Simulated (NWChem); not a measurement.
## Run report: HfN₂H₄ClF, energy and gradient calculation (part 1 of 2)

HfN₂H₄ClF, SMILES [NH2][Hf]([NH2])([F])[Cl], computed with HF/def2-SVP, RHF, core potentials def2-SVP (NWChem 7.3.0).

The geometry comes from this level: PBE0-D4/def2-TZVP.

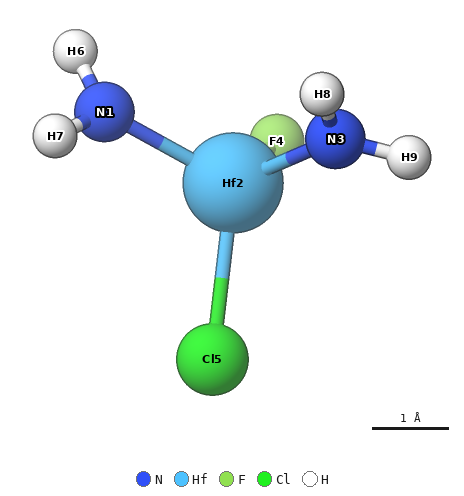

**Figure 1.** The structure as given in the input (ball-and-stick view, seen at a tilt; atoms are numbered from 1 in the order of the input). Sticks mark near contacts.

### The input
```
start clfh4hfn2
memory stack 880 mb heap 220 mb global 1100 mb

geometry units au noautosym nocenter noautoz
  N      2.01255832     2.45664396    -0.41044851
  Hf    -0.57787825    -0.23659371    -1.15103218
  N     -0.93333573    -2.26483676     2.06490374
  F      0.61491688    -2.40203088    -3.78171992
  Cl    -4.53137427     1.60759001    -2.18112189
  H      3.83463225     2.45645499    -0.98379142
  H      1.64311687     4.11809117     0.45901448
  H     -0.06311685    -1.89766297     3.72238252
  H     -1.99951921    -3.83784479     2.26181320
end

basis "ao basis" spherical bse
  N library def2-SVP
  Hf library def2-SVP
  F library def2-SVP
  Cl library def2-SVP
  H library def2-SVP
end

ecp bse
  Hf library def2-SVP
end

scf
  thresh 1e-08
  maxiter 80
end

task scf gradient
```

Machine: 1 thread of AMD EPYC (Zen 4), 16 GiB of memory available, shared host.

Command:
```bash
nwchem clfh4hfn2.nw > clfh4hfn2.out
```

### The program's output
```
Northwest Computational Chemistry Package (NWChem) 7.3.0
             --------------------------------------------------------

           Job information
           ---------------

    nwchem branch   = 7.3.0
    use scalapack   = T
    input           = clfh4hfn2.nw
    prefix          = clfh4hfn2.
    data base       = ./clfh4hfn2.db
    status          = startup
    nproc           =        1

           Memory information
           ------------------

    heap     =     28835840 doubles =      220.0 Mbytes
    stack    =    115343357 doubles =      880.0 Mbytes
    global   =    144179200 doubles =     1100.0 Mbytes (distinct from heap & stack)
    total    =    288358397 doubles =     2200.0 Mbytes
    verify   = yes
    hardfail = no

           Directory information
           ---------------------

  0 permanent = .
  0 scratch   = .

                                NWChem Input Module
                                -------------------

                             Geometry "geometry" -> ""
                             -------------------------

 Output coordinates in a.u. (scale by  1.000000000 to convert to a.u.)

  No.       Tag          Charge          X              Y              Z
 ---- ---------------- ---------- -------------- -------------- --------------
    1 N                    7.0000     2.01255832     2.45664396    -0.41044851
    2 Hf                  72.0000    -0.57787825    -0.23659371    -1.15103218
    3 N                    7.0000    -0.93333573    -2.26483676     2.06490374
    4 F                    9.0000     0.61491688    -2.40203088    -3.78171992
    5 Cl                  17.0000    -4.53137427     1.60759001    -2.18112189
    6 H                    1.0000     3.83463225     2.45645499    -0.98379142
    7 H                    1.0000     1.64311687     4.11809117     0.45901448
    8 H                    1.0000    -0.06311685    -1.89766297     3.72238252
    9 H                    1.0000    -1.99951921    -3.83784479     2.26181320

      Atomic Mass
      -----------

      N                 14.003070
      Hf               179.946800
      F                 18.998400
      Cl                34.968850
      H                  1.007825

 Effective nuclear repulsion energy (a.u.)     892.7110016141

            Nuclear Dipole moment (a.u.)
            ----------------------------
        X                 Y               Z
 ---------------- ---------------- ----------------
  -102.1366734800    -9.1423060700  -136.9482629800

            XYZ format geometry
            -------------------
     9
 geometry
 N                     1.06500008     1.30000009    -0.21720001
 Hf                   -0.30580002    -0.12520001    -0.60910004
 N                    -0.49390003    -1.19850009     1.09270008
 F                     0.32540002    -1.27110009    -2.00120014
 Cl                   -2.39790017     0.85070006    -1.15420008
 H                     2.02920014     1.29990009    -0.52060004
 H                     0.86950007     2.17920016     0.24290002
 H                    -0.03340000    -1.00420007     1.96980014
 H                    -1.05810007    -2.03090015     1.19690009

 ==============================================================================
                                internuclear distances
 ------------------------------------------------------------------------------
       center one      |      center two      | atomic units |       a.u.
 ------------------------------------------------------------------------------
    2 Hf               |   1 N                |     3.80951  |     3.80951
    3 N                |   2 Hf               |     3.81869  |     3.81869
    4 F                |   2 Hf               |     3.61004  |     3.61004
    5 Cl               |   2 Hf               |     4.48244  |     4.48244
    6 H                |   1 N                |     1.91015  |     1.91015
    7 H                |   1 N                |     1.91125  |     1.91125
    8 H                |   3 N                |     1.90770  |     1.90770
    9 H                |   3 N                |     1.91046  |     1.91046
 ------------------------------------------------------------------------------
                         number of included internuclear distances:          8
 ==============================================================================

 ==============================================================================
                                 internuclear angles
 ------------------------------------------------------------------------------
        center 1       |       center 2       |       center 3       |  degrees
 ------------------------------------------------------------------------------
    2 Hf               |   1 N                |   6 H                |   126.17
    2 Hf               |   1 N                |   7 H                |   124.86
    6 H                |   1 N                |   7 H                |   108.72
    1 N                |   2 Hf               |   3 N                |   105.97
    1 N                |   2 Hf               |   4 F                |   109.94
    1 N                |   2 Hf               |   5 Cl               |   110.71
    3 N                |   2 Hf               |   4 F                |   109.02
    3 N                |   2 Hf               |   5 Cl               |   109.27
    4 F                |   2 Hf               |   5 Cl               |   111.76
    2 Hf               |   3 N                |   8 H                |   125.94
    2 Hf               |   3 N                |   9 H                |   125.17
    8 H                |   3 N                |   9 H                |   108.87
 ------------------------------------------------------------------------------
                            number of included internuclear angles:         12
 ==============================================================================

                      Basis "ao basis" -> "" (spherical)
                      -----
  [basis functions not shown]

 Summary of "ao basis" -> "" (spherical)
 ------------------------------------------------------------------------------
       Tag                 Description            Shells   Functions and Types
 ---------------- ------------------------------  ------  ---------------------
 N                          def2-SVP                 6       14   3s2p1d
 Hf                         def2-SVP                12       32   6s3p2d1f
 F                          def2-SVP                 6       14   3s2p1d
 Cl                         def2-SVP                 8       18   4s3p1d
 H                          def2-SVP                 3        5   2s1p

                 ECP       "ecp basis" -> "" (cartesian)
                -----
  [basis functions not shown]

                                 NWChem SCF Module
                                 -----------------

  ao basis        = "ao basis"
  functions       =   112
  atoms           =     9
  closed shells   =    28
  open shells     =     0
  charge          =   0.00
  wavefunction    = RHF
  input vectors   = atomic
  output vectors  = ./clfh4hfn2.movecs
  use symmetry    = F
  symmetry adapt  = F

 Summary of "ao basis" -> "ao basis" (spherical)
 ------------------------------------------------------------------------------
       Tag                 Description            Shells   Functions and Types
 ---------------- ------------------------------  ------  ---------------------
 N                          def2-SVP                 6       14   3s2p1d
 Hf                         def2-SVP                12       32   6s3p2d1f
 F                          def2-SVP                 6       14   3s2p1d
 Cl                         def2-SVP                 8       18   4s3p1d
 H                          def2-SVP                 3        5   2s1p

 Forming initial guess at       0.1s

      Superposition of Atomic Density Guess
      -------------------------------------

 Sum of atomic energies:        -721.03975007

      Non-variational initial energy
      ------------------------------

 Total energy =    -717.286911
 1-e energy   =   -1496.613229
 2-e energy   =     530.468412
 HOMO         =      -0.363887
 LUMO         =      -0.023351

 Starting SCF solution at       0.6s

 ----------------------------------------------
         Quadratically convergent ROHF

 Convergence threshold     :          1.000E-08
 Maximum no. of iterations :           80
 Final Fock-matrix accuracy:          1.000E-10
 ----------------------------------------------

              iter       energy          gnorm     gmax       time
             ----- ------------------- --------- --------- --------
                 1     -717.4231438042  1.68D+00  2.89D-01      1.6
                 2     -717.5757606488  3.09D-01  6.14D-02      3.8
                 3     -717.5857118063  2.66D-02  4.09D-03      6.6
                 4     -717.5857869450  2.66D-04  5.65D-05     11.1
                 5     -717.5857869605  6.34D-08  1.01D-08     18.9
                 6     -717.5857869605  5.58D-10  9.38D-11     23.2

       Final RHF  results
       ------------------

         Total SCF energy =   -717.585786960538
      One-electron energy =  -1501.411848831328
      Two-electron energy =    534.968156158286
 Nuclear repulsion energy =    248.857905712504

        Time for solution =     22.7s

             Final eigenvalues
             -----------------

              1
    1 -104.7656
    2  -26.2525
    3  -15.5463
    4  -15.5371
    5  -10.5295
    6   -8.0035
    7   -8.0020
    8   -8.0019
    9   -2.9446
   10   -1.6652
   11   -1.6254
   12   -1.6227
   13   -1.4599
   14   -1.1005
   15   -1.0882
   16   -1.0487
   17   -0.6601
   18   -0.6492
   19   -0.6420
   20   -0.6266
   21   -0.6256
   22   -0.5601
   23   -0.5449
   24   -0.4939
   25   -0.4594
   26   -0.4569
   27   -0.4189
   28   -0.4066
   29    0.0776
   30    0.0964
   31    0.1077
   32    0.1087
   33    0.1394
   34    0.1451
   35    0.1662
   36    0.1725
   37    0.1869
   38    0.2502

                       ROHF Final Molecular Orbital Analysis
                       -------------------------------------

 Vector   13  Occ=2.000000D+00  E=-1.459913D+00
              MO Center=  1.7D-01, -9.8D-01, -1.7D+00, r^2= 1.2D+00
   Bfn.  Coefficient  Atom+Function         Bfn.  Coefficient  Atom+Function
  ----- ------------  ---------------      ----- ------------  ---------------
    62      0.544981  4 F  s                 63      0.421135  4 F  s
    23      0.352390  2 Hf pz                22      0.290277  2 Hf py
    61      0.275900  4 F  s                 21     -0.165583  2 Hf px

 Vector   14  Occ=2.000000D+00  E=-1.100525D+00
              MO Center=  9.0D-01,  1.1D+00, -4.4D-02, r^2= 2.2D+00
   Bfn.  Coefficient  Atom+Function         Bfn.  Coefficient  Atom+Function
  ----- ------------  ---------------      ----- ------------  ---------------
     2      0.470607  1 N  s                  3      0.264480  1 N  s
     1      0.244013  1 N  s                 93      0.190589  6 H  s
    98      0.190175  7 H  s                 48      0.179645  3 N  s

 Vector   15  Occ=2.000000D+00  E=-1.088242D+00
              MO Center= -3.0D-01, -9.2D-01,  1.0D+00, r^2= 2.2D+00
   Bfn.  Coefficient  Atom+Function         Bfn.  Coefficient  Atom+Function
  ----- ------------  ---------------      ----- ------------  ---------------
    48      0.470611  3 N  s                 49      0.265401  3 N  s
    47      0.244203  3 N  s                103      0.192724  8 H  s
   108      0.191750  9 H  s                  2     -0.181797  1 N  s

 Vector   16  Occ=2.000000D+00  E=-1.048741D+00
              MO Center= -2.3D+00,  7.9D-01, -1.1D+00, r^2= 1.1D+00
   Bfn.  Coefficient  Atom+Function         Bfn.  Coefficient  Atom+Function
  ----- ------------  ---------------      ----- ------------  ---------------
    77      0.691258  5 Cl s                 76     -0.524024  5 Cl s
    78      0.431075  5 Cl s

 Vector   17  Occ=2.000000D+00  E=-6.600837D-01
              MO Center=  9.9D-01,  8.8D-01, -4.8D-01, r^2= 2.9D+00
   Bfn.  Coefficient  Atom+Function         Bfn.  Coefficient  Atom+Function
  ----- ------------  ---------------      ----- ------------  ---------------
     4      0.286794  1 N  px                93     -0.284036  6 H  s
    98      0.270534  7 H  s                  5     -0.196353  1 N  py
     6     -0.186500  1 N  pz                66     -0.178956  4 F  pz
    64      0.172168  4 F  px

 Vector   18  Occ=2.000000D+00  E=-6.491777D-01
              MO Center= -2.7D-01, -1.1D+00,  6.8D-01, r^2= 3.1D+00
   Bfn.  Coefficient  Atom+Function         Bfn.  Coefficient  Atom+Function
  ----- ------------  ---------------      ----- ------------  ---------------
   108     -0.282425  9 H  s                103      0.271430  8 H  s
    51     -0.256726  3 N  py                50     -0.237185  3 N  px
    65     -0.223495  4 F  py                52     -0.177446  3 N  pz
    68      0.156559  4 F  py

 Vector   19  Occ=2.000000D+00  E=-6.419835D-01
              MO Center=  2.2D-01, -1.0D+00, -1.2D+00, r^2= 3.1D+00
   Bfn.  Coefficient  Atom+Function         Bfn.  Coefficient  Atom+Function
  ----- ------------  ---------------      ----- ------------  ---------------
    66      0.404266  4 F  pz                65      0.348757  4 F  py
    69     -0.282769  4 F  pz                68     -0.243672  4 F  py
    17      0.157375  2 Hf s                 19     -0.155095  2 Hf s

 Vector   20  Occ=2.000000D+00  E=-6.265542D-01
              MO Center=  2.6D-01, -1.2D+00, -1.8D+00, r^2= 1.2D+00
   Bfn.  Coefficient  Atom+Function         Bfn.  Coefficient  Atom+Function
  ----- ------------  ---------------      ----- ------------  ---------------
    66      0.436105  4 F  pz                65     -0.378025  4 F  py
    69     -0.316092  4 F  pz                68      0.274360  4 F  py
    64      0.215665  4 F  px                67     -0.156882  4 F  px

 Vector   21  Occ=2.000000D+00  E=-6.255861D-01
              MO Center=  3.5D-01, -1.0D+00, -1.8D+00, r^2= 1.5D+00
   Bfn.  Coefficient  Atom+Function         Bfn.  Coefficient  Atom+Function
  ----- ------------  ---------------      ----- ------------  ---------------
    64      0.547795  4 F  px                67     -0.397653  4 F  px
    65      0.253642  4 F  py                68     -0.184755  4 F  py
```

Time and hardware: the NWChem run behind this (9 atoms in its input) took 31 s of wall time on one thread of AMD EPYC 9R14 (Zen 4). The machine was shared with other jobs, which can slow a run.
